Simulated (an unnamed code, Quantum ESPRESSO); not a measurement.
# From contact to tunnelling: vacuum gaps between two Al(111) faces, part 2 of 5

How fast does transmission decay with width? The series: vacuum gaps between two Al(111) faces.

Quantum ESPRESSO 7.5; plane-wave DFT, PBE, GBRV ultrasoft pseudopotentials; cross-check by the unnamed code with PAW datasets.

So far. Step 2 (Self-consistent run, 3 Å): More iterations help only where the error still falls; otherwise the mixing, the start or the set-up has to change.

### 4. SCF with pw.x, 4 Å

Level of this step: plane-wave DFT, PBE, GBRV ultrasoft pseudopotentials (Quantum ESPRESSO 7.5).

Input file j1.scf.in:

```
&control
  prefix = 'j1.scf'
  outdir = './out'
  pseudo_dir = './pseudo'
  calculation = 'scf'
  tprnfor = .true.
/
&system
  ibrav = 0
  nat = 18
  ntyp = 1
  ecutwfc = 40
  ecutrho = 200
  occupations = 'smearing'
  smearing = 'mv'
  degauss = 0.01
/
&electrons
  conv_thr = 1e-07
  mixing_beta = 0.25
  electron_maxstep = 120
  mixing_mode = 'local-TF'
/
ATOMIC_SPECIES
  Al  26.9815  al_pbe_v1.uspp.F.UPF
CELL_PARAMETERS angstrom
  2.85671139599365 0.00000000000000 0.00000000000000
  1.42835569799683 2.47398464021101 0.00000000000000
  0.00000000000000 0.00000000000000 43.65241648794350
ATOMIC_POSITIONS crystal
  Al  0.000000000000 0.000000000000 0.000000000000
  Al  0.333333333000 0.333333333000 0.053433355475
  Al  0.666666667000 0.666666667000 0.106866710949
  Al  0.000000000000 0.000000000000 0.160300066424
  Al  0.333333333000 0.333333333000 0.213733421898
  Al  0.666666667000 0.666666667000 0.267166777373
  Al  0.000000000000 0.000000000000 0.320600132848
  Al  0.333333333000 0.333333333000 0.374033488322
  Al  0.666666667000 0.666666667000 0.427466843797
  Al  0.000000000000 0.000000000000 0.519099800728
  Al  0.333333333000 0.333333333000 0.572533156203
  Al  0.666666667000 0.666666667000 0.625966511678
  Al  0.000000000000 0.000000000000 0.679399867152
  Al  0.333333333000 0.333333333000 0.732833222627
  Al  0.666666667000 0.666666667000 0.786266578102
  Al  0.000000000000 0.000000000000 0.839699933576
  Al  0.333333333000 0.333333333000 0.893133289051
  Al  0.666666667000 0.666666667000 0.946566644525
K_POINTS automatic
  10 10 1 0 0 0
```

Run with:

```console
OMP_NUM_THREADS=1 mpirun -n 4 pw.x -nk 4 -in j1.scf.in > j1.scf.out
```

Numbers of over 12 decimals in the logs are rounded to 6 here.

The log of the run:

```text
[banner, memory and clock lines left out]
Program PWSCF v.7.5 starts
[...]
Message from routine setup:
[...]
number of electrons       =        54.00
     number of Kohn-Sham states=           32
     kinetic-energy cutoff     =      40.0000  Ry
     charge density cutoff     =     200.0000  Ry
[...]
number of k points=    14  Marzari-Vanderbilt smearing, width (Ry)=  0.0100
[...]
Dense  grid:    99095 G-vectors     FFT dimensions: (  25,  25, 375)
[...]
Starting wfcs are   72 randomized atomic wfcs
[...]
estimated scf accuracy    <       1.25202830 Ry
[...]
negative rho (up, down):  3.649E-04 0.000E+00
[...]
estimated scf accuracy    <       0.94347005 Ry
[...]
estimated scf accuracy    <       0.03302960 Ry
[...]
estimated scf accuracy    <       0.19223413 Ry
[...]
estimated scf accuracy    <       0.12080719 Ry
[...]
estimated scf accuracy    <       0.07839610 Ry
[...]
estimated scf accuracy    <       0.00287612 Ry
[...]
estimated scf accuracy    <       0.02396502 Ry
[...]
estimated scf accuracy    <       0.02115994 Ry
[...]
estimated scf accuracy    <       0.01734076 Ry
[...]
estimated scf accuracy    <       0.00174106 Ry
[...]
estimated scf accuracy    <       0.00130320 Ry
[...]
estimated scf accuracy    <       0.00000105 Ry
[...]
estimated scf accuracy    <       0.00000052 Ry
[...]
estimated scf accuracy    <       0.00000036 Ry
[...]
estimated scf accuracy    <       0.00000034 Ry
[...]
estimated scf accuracy    <       0.00000089 Ry
[...]
estimated scf accuracy    <       0.00000092 Ry
[...]
estimated scf accuracy    <       0.00000088 Ry
[...]
estimated scf accuracy    <       0.00000080 Ry
[...]
estimated scf accuracy    <       0.00000027 Ry
[...]
the Fermi energy is     7.6592 ev
!    total energy              =    -120.66372167 Ry
     estimated scf accuracy    <       0.00000003 Ry
     smearing contrib. (-TS)   =      -0.00145768 Ry
     internal energy E=F+TS    =    -120.66226399 Ry
[...]
one-electron contribution =      23.80305429 Ry
     hartree contribution      =      14.22645051 Ry
     xc contribution           =     -77.12526186 Ry
     ewald contribution        =     -81.56650694 Ry
     convergence has been achieved in  51 iterations
[...]
Total force =     0.016225     Total SCF correction =     0.000325
[...]
```

Numbers from this step:

| Quantity | Value |
| --- | --- |
| free energy | -1641.7136 eV |
| Fermi energy | 7.659 eV |

### 5. Transmission with pwcond.x, 4 Å

prefixt takes both regions from one run: the lead from 0 to bdl, the scattering region from bdl to bds (units of alat). ikind = 1 puts the same lead on both sides. The program's T_tot counts both spins in a run without spin; the tables below give T per spin.

Input file j1.cond.in:

```
&inputcond
  outdir = './out'
  prefixt = 'j1.scf'
  tran_file = 'j1.cond.dat'
  bdl = 2.4494897419
  bds = 15.2806533244
  ikind = 1
  ewind = 4.0
  epsproj = 1e-05
  nz1 = 7
  energy0 = 0.4
  denergy = -0.4
/
30
  0.00000000 0.00000000 0.00390625
  0.00000000 0.06250000 0.02343750
  0.00000000 0.12500000 0.02343750
  0.00000000 0.18750000 0.02343750
  0.00000000 0.25000000 0.02343750
  0.00000000 0.31250000 0.02343750
  0.00000000 0.37500000 0.02343750
  0.00000000 0.43750000 0.02343750
  0.00000000 0.50000000 0.01171875
  0.06250000 0.12500000 0.02343750
  0.06250000 0.18750000 0.04687500
  0.06250000 0.25000000 0.04687500
  0.06250000 0.31250000 0.04687500
  0.06250000 0.37500000 0.04687500
  0.06250000 0.43750000 0.04687500
  0.06250000 0.50000000 0.04687500
  0.12500000 0.25000000 0.02343750
  0.12500000 0.31250000 0.04687500
  0.12500000 0.37500000 0.04687500
  0.12500000 0.43750000 0.04687500
  0.12500000 0.50000000 0.04687500
  0.12500000 0.56250000 0.02343750
  0.18750000 0.37500000 0.02343750
  0.18750000 0.43750000 0.04687500
  0.18750000 0.50000000 0.04687500
  0.18750000 0.56250000 0.04687500
  0.25000000 0.50000000 0.02343750
  0.25000000 0.56250000 0.04687500
  0.25000000 0.62500000 0.02343750
  0.31250000 0.62500000 0.02343750
3
```

Run with:

```console
OMP_NUM_THREADS=1 mpirun -n 4 pwcond.x -in j1.cond.in > j1.cond.out
```

The log of the run:

```text
[banner, memory and clock lines left out]
Program PWCOND v.7.5 starts

          URL

     ./out/j1.scf.save/

     IMPORTANT: XC functional enforced from input :
     Exchange-correlation= PBE
                           (   1   4   3   4   0   0   0)
     Any further DFT definition will be discarded
     Please, verify this is what you really want

     Reading collected, re-writing distributed wavefunctions

===== INPUT FILE containing all the regions =====

     GEOMETRY:

     lattice parameter (alat)  =       5.3984  a.u.
[...]
Right moving states:
   k1(2pi/a)   k2(2pi/a)   E-Ef (eV)
 Left moving states:
   k1(2pi/a)   k2(2pi/a)   E-Ef (eV)

 to transmit
          E-Ef(ev), T =   -0.4000000   0.0000000
   T_tot     0.40000      0.78579E+00
   T_tot     0.00000      0.69528E+00
   T_tot    -0.40000      0.60094E+00

Note: The following floating-point exceptions are signalling: IEEE_UNDERFLOW_FLAG IEEE_DENORMAL
Note: The following floating-point exceptions are signalling: IEEE_UNDERFLOW_FLAG IEEE_DENORMAL
Note: The following floating-point exceptions are signalling: IEEE_UNDERFLOW_FLAG IEEE_DENORMAL
Note: The following floating-point exceptions are signalling: IEEE_UNDERFLOW_FLAG IEEE_DENORMAL
```

This step gave:

| Quantity | Value |
| --- | --- |
| lead channels at the Fermi level, one spin | 1.387 |
| transmission at the Fermi level, one spin | 0.3476 |
| conductance | 0.3476 G₀ |

Per spin; mean over the k mesh across the current. The transmission, zone mean by energy, zero at the Fermi level:

| energy (eV) | transmission, zone mean |
| --- | --- |
| -0.400 | 0.300 |
| 0.000 | 0.348 |
| 0.400 | 0.393 |

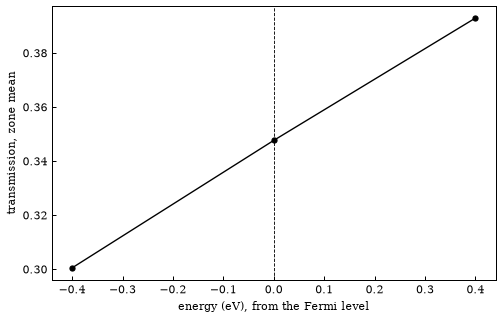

Transmission, zone mean, plotted against energy.

### 6. The same in the unnamed code, 4 Å

Level of this step: plane-wave DFT, PBE, unnamed-code PAW (unnamed code).

Input file input.yaml:

```yaml
crystal:
  lattice:
    - [2.856711396, 0.0, 0.0]
    - [1.428355698, 2.4739846402, 0.0]
    - [0.0, 0.0, 43.6524164879]
  atoms:
    - { symbol: Al, position: [0.0, 0.0, 0.0] }
    - { symbol: Al, position: [0.333333333, 0.333333333, 0.0534333555] }
    - { symbol: Al, position: [0.666666667, 0.666666667, 0.1068667109] }
    - { symbol: Al, position: [0.0, 0.0, 0.1603000664] }
    - { symbol: Al, position: [0.333333333, 0.333333333, 0.2137334219] }
    - { symbol: Al, position: [0.666666667, 0.666666667, 0.2671667774] }
    - { symbol: Al, position: [0.0, 0.0, 0.3206001328] }
    - { symbol: Al, position: [0.333333333, 0.333333333, 0.3740334883] }
    - { symbol: Al, position: [0.666666667, 0.666666667, 0.4274668438] }
    - { symbol: Al, position: [0.0, 0.0, 0.5190998007] }
    - { symbol: Al, position: [0.333333333, 0.333333333, 0.5725331562] }
    - { symbol: Al, position: [0.666666667, 0.666666667, 0.6259665117] }
    - { symbol: Al, position: [0.0, 0.0, 0.6793998672] }
    - { symbol: Al, position: [0.333333333, 0.333333333, 0.7328332226] }
    - { symbol: Al, position: [0.666666667, 0.666666667, 0.7862665781] }
    - { symbol: Al, position: [0.0, 0.0, 0.8396999336] }
    - { symbol: Al, position: [0.333333333, 0.333333333, 0.8931332891] }
    - { symbol: Al, position: [0.666666667, 0.666666667, 0.9465666445] }
kpoints:
  mp_grid: { grid: [10, 10, 1] }
hamiltonian:
  xc: pbe
scf:
  occupations: { method: fermi_dirac, width: 0.1 }
  convergence: { dr2_threshold: 1.0e-08 }
output:
  transmission: { leads: [[0, 3]], e_range: [-0.4, 0.4], de: 0.4, kmesh: [16, 16] }
  write_potential: true
  write_density: true
  volumetric_format: npy
```

Run with:

```console
dft run input.yaml --threads 4 --pin off --max-ram 8192MiB --backend cpu --events-out ev --progress --plain --runs-dir out
```

The log of the run:

```text
[...]
Crystal: 18 atoms, lattice volume = 308.512 Å³
Basis set: ecut = 420 eV, 6061 PW (Γ)
Bands: 45, of which v1, the nominal top of the filled ones, is band 27 counted from 1 (26 counted from 0)
Symmetry: 12 space group operations
[...]
k-points: 14 of 100
[...]
k-point 13: bands = [... 23 lower, 5.7448, 5.7614, 5.9145, 5.9291, 6.1008, 6.1446, 6.1473, 6.2885, ... 14 higher]
--- Transmission ---
  basis      : 61 plane waves across, 55 finite elements along
  points     : 30, standing for a mesh of 16 x 16
[...]
channels       : 1.316406e0 a spin
[...]
slowest decay  : 0.0629 /Å at (-0.3750, 0.3125)
  junction   : crystal 0 to crystal 0, -0.47 to 36.19 Å
    transmission   : 3.325325e-1 a spin
[...]
[key lines of the parts left out:]
SCF converged after 8 iterations
Free energy (F): -9674.495385 eV
Fermi energy:    7.592938 eV
```

Wall time 23 s (4 threads); peak memory 0.77 GiB.

Read from the output:

- free energy: -9674.4954 eV
- energy at zero smearing: -9674.3560 eV
- smearing term TS: 0.2788 eV
- Fermi energy: 7.593 eV
- transmission at the Fermi level, one spin: 0.3325
- lead channels at the Fermi level, one spin: 1.316
- step of the lead's Hamiltonian over a period: 10.8 meV

Per spin; mean over the k mesh across the current. Table of transmission, zone mean by energy, zero at the Fermi level:

```
energy (eV)  transmission, zone mean
     -0.400                    0.319
      0.000                    0.333
      0.400                    0.383
```

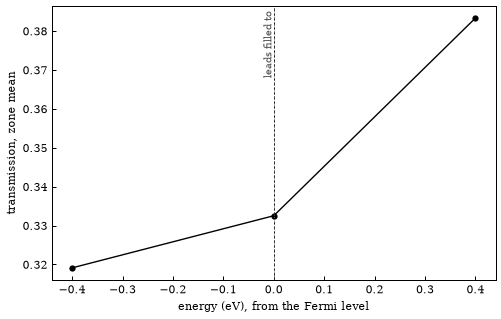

Transmission, zone mean against energy.

The unnamed code finds T = 0.333 against pwcond's 0.348.

### 7. SCF with pw.x, 5 Å

Level of this step: plane-wave DFT, PBE, GBRV ultrasoft pseudopotentials (Quantum ESPRESSO 7.5).

Input file j2.scf.in:

```
&control
  prefix = 'j2.scf'
  outdir = './out'
  pseudo_dir = './pseudo'
  calculation = 'scf'
  tprnfor = .true.
/
&system
  ibrav = 0
  nat = 18
  ntyp = 1
  ecutwfc = 40
  ecutrho = 200
  occupations = 'smearing'
  smearing = 'mv'
  degauss = 0.01
/
&electrons
  conv_thr = 1e-07
  mixing_beta = 0.25
  electron_maxstep = 120
  mixing_mode = 'local-TF'
/
ATOMIC_SPECIES
  Al  26.9815  al_pbe_v1.uspp.F.UPF
CELL_PARAMETERS angstrom
  2.85671139599365 0.00000000000000 0.00000000000000
  1.42835569799683 2.47398464021101 0.00000000000000
  0.00000000000000 0.00000000000000 44.65241648794350
ATOMIC_POSITIONS crystal
  Al  0.000000000000 0.000000000000 0.000000000000
  Al  0.333333333000 0.333333333000 0.052236704550
  Al  0.666666667000 0.666666667000 0.104473409100
  Al  0.000000000000 0.000000000000 0.156710113650
  Al  0.333333333000 0.333333333000 0.208946818200
  Al  0.666666667000 0.666666667000 0.261183522750
  Al  0.000000000000 0.000000000000 0.313420227300
  Al  0.333333333000 0.333333333000 0.365656931850
  Al  0.666666667000 0.666666667000 0.417893636400
  Al  0.000000000000 0.000000000000 0.529869659050
  Al  0.333333333000 0.333333333000 0.582106363600
  Al  0.666666667000 0.666666667000 0.634343068150
  Al  0.000000000000 0.000000000000 0.686579772700
  Al  0.333333333000 0.333333333000 0.738816477250
  Al  0.666666667000 0.666666667000 0.791053181800
  Al  0.000000000000 0.000000000000 0.843289886350
  Al  0.333333333000 0.333333333000 0.895526590900
  Al  0.666666667000 0.666666667000 0.947763295450
K_POINTS automatic
  10 10 1 0 0 0
```

Run with:

```console
OMP_NUM_THREADS=1 mpirun -n 4 pw.x -nk 4 -in j2.scf.in > j2.scf.out
```

The log of the run:

```text
[banner, memory and clock lines left out]
Program PWSCF v.7.5 starts
[...]
Message from routine setup:
[...]
number of electrons       =        54.00
     number of Kohn-Sham states=           32
     kinetic-energy cutoff     =      40.0000  Ry
     charge density cutoff     =     200.0000  Ry
[...]
number of k points=    14  Marzari-Vanderbilt smearing, width (Ry)=  0.0100
[...]
Dense  grid:   101323 G-vectors     FFT dimensions: (  25,  25, 384)
[...]
Starting wfcs are   72 randomized atomic wfcs
[...]
estimated scf accuracy    <       1.56804336 Ry
[...]
negative rho (up, down):  3.514E-03 0.000E+00
[...]
estimated scf accuracy    <       1.22243924 Ry
[...]
estimated scf accuracy    <       0.05958405 Ry
[...]
estimated scf accuracy    <       0.23290571 Ry
[...]
estimated scf accuracy    <       0.10496006 Ry
[...]
negative rho (up, down):  5.921E-06 0.000E+00
[...]
estimated scf accuracy    <       0.07489422 Ry
[...]
negative rho (up, down):  2.872E-05 0.000E+00
[...]
estimated scf accuracy    <       0.00179079 Ry
[...]
negative rho (up, down):  2.736E-05 0.000E+00
[...]
estimated scf accuracy    <       0.08851265 Ry
[...]
negative rho (up, down):  1.494E-05 0.000E+00
[...]
estimated scf accuracy    <       0.08405507 Ry
[...]
estimated scf accuracy    <       0.05525848 Ry
[...]
estimated scf accuracy    <       0.00134532 Ry
[...]
estimated scf accuracy    <       0.00142695 Ry
[...]
estimated scf accuracy    <       0.00009052 Ry
[...]
estimated scf accuracy    <       0.01095980 Ry
[...]
estimated scf accuracy    <       0.01026319 Ry
[...]
estimated scf accuracy    <       0.00681762 Ry
[...]
estimated scf accuracy    <       0.00396787 Ry
[...]
estimated scf accuracy    <       0.00140505 Ry
[...]
estimated scf accuracy    <       0.00005134 Ry
[...]
estimated scf accuracy    <       0.00003248 Ry
[...]
estimated scf accuracy    <       0.00000593 Ry
[...]
estimated scf accuracy    <       0.00000510 Ry
[...]
estimated scf accuracy    <       0.00000298 Ry
[...]
estimated scf accuracy    <       0.00000174 Ry
[...]
estimated scf accuracy    <       0.00000088 Ry
[...]
estimated scf accuracy    <       0.00000191 Ry
[...]
estimated scf accuracy    <       0.00000254 Ry
[...]
estimated scf accuracy    <       0.00000055 Ry
[...]
estimated scf accuracy    <       0.00000085 Ry
[...]
estimated scf accuracy    <       0.00000023 Ry
[...]
the Fermi energy is     7.3997 ev
!    total energy              =    -120.65764792 Ry
     estimated scf accuracy    <       0.00000007 Ry
     smearing contrib. (-TS)   =      -0.00097321 Ry
     internal energy E=F+TS    =    -120.65667471 Ry
[...]
one-electron contribution =     -20.20443070 Ry
     hartree contribution      =      35.72498501 Ry
     xc contribution           =     -77.12033824 Ry
     ewald contribution        =     -59.05689079 Ry
     convergence has been achieved in  31 iterations
[...]
Total force =     0.009267     Total SCF correction =     0.000450
[...]
```

Numbers from this step:

```
free energy  : -1641.6309 eV
Fermi energy : 7.400 eV
```

### 8. Transmission with pwcond.x, 5 Å

j2.cond.in is the input of step 5 with these lines changed:

```diff
@@ -2,6 +2,6 @@
   outdir = './out'
-  prefixt = 'j1.scf'
-  tran_file = 'j1.cond.dat'
+  prefixt = 'j2.scf'
+  tran_file = 'j2.cond.dat'
   bdl = 2.4494897419
-  bds = 15.2806533244
+  bds = 15.6307061864
   ikind = 1
```

Run with:

```console
OMP_NUM_THREADS=1 mpirun -n 4 pwcond.x -in j2.cond.in > j2.cond.out
```

The log of the run:

```text
[banner, memory and clock lines left out]
Program PWCOND v.7.5 starts
[citation notice left out]

[...]
./out/j2.scf.save/

     IMPORTANT: XC functional enforced from input :
     Exchange-correlation= PBE
                           (   1   4   3   4   0   0   0)
     Any further DFT definition will be discarded
     Please, verify this is what you really want

     Reading collected, re-writing distributed wavefunctions

===== INPUT FILE containing all the regions =====

     GEOMETRY:

     lattice parameter (alat)  =       5.3984  a.u.
[...]
Nchannels of the left tip =            0
 Right moving states:
   k1(2pi/a)   k2(2pi/a)   E-Ef (eV)
 Left moving states:
   k1(2pi/a)   k2(2pi/a)   E-Ef (eV)

 to transmit
          E-Ef(ev), T =    0.0000000   0.0000000
---  E-Ef =   -0.4000000  k =    0.3125000   0.6250000
---  ie =          3  ik =         30
 Nchannels of the left tip =            0
 Right moving states:
   k1(2pi/a)   k2(2pi/a)   E-Ef (eV)
 Left moving states:
   k1(2pi/a)   k2(2pi/a)   E-Ef (eV)

 to transmit
          E-Ef(ev), T =   -0.4000000   0.0000000
   T_tot     0.40000      0.19179E+00
   T_tot     0.00000      0.14843E+00
   T_tot    -0.40000      0.11592E+00

[...]
```

This step gave:

```
lead channels at the Fermi level, one spin : 1.363
transmission at the Fermi level, one spin  : 0.07421
conductance                                : 0.07421 G₀
```

Per spin; mean over the k mesh across the current. The transmission, zone mean by energy, zero at the Fermi level:

| energy (eV) | transmission, zone mean |
| --- | --- |
| -0.400 | 0.0580 |
| 0.000 | 0.0742 |
| 0.400 | 0.0959 |

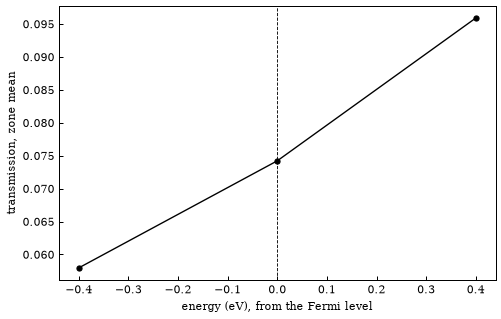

Transmission, zone mean against energy.

At 0.000 eV; k in fractions of b1, b2. Transmission by k point:

```
    k1      k2    weight         t  channels
     0       0  0.003906    0.2647         1
     0  0.0625   0.02344    0.2531         1
     0   0.125   0.02344      0.22         1
     0  0.1875   0.02344    0.1721         1
     0    0.25   0.02344     0.122         1
     0  0.3125   0.02344    0.1035         1
     0   0.375   0.02344   0.03613         2
     0  0.4375   0.02344  0.002592         1
     0     0.5   0.01172    0.0156         2
0.0625   0.125   0.02344    0.2307         1
0.0625  0.1875   0.04688      0.19         1
0.0625    0.25   0.04688     0.141         1
0.0625  0.3125   0.04688   0.09647         1
0.0625   0.375   0.04688   0.04706         2
0.0625  0.4375   0.04688   0.02218         2
0.0625     0.5   0.04688   0.01581         2
 0.125    0.25   0.02344     0.148         1
 0.125  0.3125   0.04688    0.1043         1
 0.125   0.375   0.04688   0.08001         1
 0.125  0.4375   0.04688    0.0305         2
 0.125     0.5   0.04688   0.01435         1
 0.125  0.5625   0.02344   0.01325         2
0.1875   0.375   0.02344   0.06944         1
0.1875  0.4375   0.04688   0.06836         1
0.1875     0.5   0.04688   0.01959         2
0.1875  0.5625   0.04688   0.01325         2
  0.25     0.5   0.02344   0.03555         1
  0.25  0.5625   0.04688   0.01114         2
  0.25   0.625   0.02344   1.57e-4         1
0.3125   0.625   0.02344         0         0
```

T goes from 0.348 to 0.0742, a factor of 4.7.

(Part 2 of 5 ends here.)

[Logs are printed without paths, hosts, clocks, repeated set-up lines and the standing remarks that a program may print on its own settings, such as how far it seeks lower states.]

[Hosts, paths, dates, database ids (printed as entryN), source tags and the programs' standing remarks are cut or masked in the printed files.]

[Maps of the electrostatic potential energy from the unnamed code leave out the sawtooth potential of an applied field or a dipole correction, so their vacuum need not be flat; planar profiles and work functions include it.]
